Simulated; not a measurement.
Ligand exchange: Sn(CH3)3Cl + C2F3I → Sn(CH3)3I + C2ClF3

Species: Sn(CH3)3Cl (trimethyltin chloride), singlet; C2F3I (trifluoroiodoethylene) `FC(F)=C(F)I`, singlet; Sn(CH3)3I (iodotrimethylstannane), singlet; C2ClF3 (chlorotrifluoroethylene) `FC(F)=C(F)Cl`, singlet. The partners trade Cl for I: Sn–Cl and C–I bonds give way to Sn–I and C–Cl.

Shapes, held fixed at every level: PBE0-D4/def2-TZVP. Programs: an electronic-structure code. The zero-point and thermal change to 298 K, harmonic and unscaled (PBE0-D4/def2-TZVP), is +1.2 kJ/mol.

| level | kind | ΔH(298 K) (kJ/mol) | less CCSD(T)/def2-TZVPP |
| --- | --- | --- | --- |
| HF/def2-TZVPP | Hartree–Fock | -10.0 | -7.6 |
| SPW92/def2-TZVPP | LDA | -14.3 | -11.9 |
| wB97M-V/def2-TZVPP | range-separated hybrid | -5.6 | -3.2 |
| MP2/def2-SVP | perturbation theory | -20.1 | -17.7 |
| MP2/def2-TZVPP | perturbation theory | -6.3 | -3.9 |
| CCSD/def2-TZVPP | coupled cluster or CI | -3.0 | -0.6 |
| CCSD(T)/def2-TZVPP | coupled cluster or CI | -2.4 | 0.0 |

The highest level, CCSD(T)/def2-TZVPP, gives ΔH(298 K) = -2.4 kJ/mol; the levels span -20.1 to -2.4. That is about zero within the method's error. The column of differences is taken from that level and isn't an error. No measured value is set beside it here. For atoms past krypton def2 sets carry core potentials with scalar relativity. Outer-core shells of I, Sn are correlated in most correlated rows, in sets that cover them unevenly.

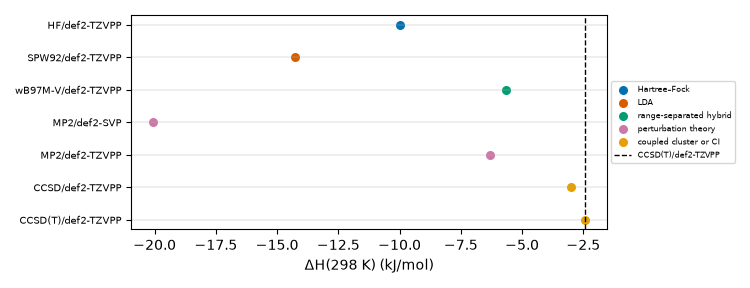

The values of the table, level by level.

Run times: 20 timed runs behind this (inputs of 6 to 14 atoms) took 0.6 s to 4.2 min of wall time each (median 12 s), on 1 to 4 threads of various AMD EPYC, Arm Neoverse and Intel Xeon processors (where recorded), plus one NVIDIA H100 GPU for 10 of the runs. Some hosts and some GPUs were shared with other jobs. The program was a development build.
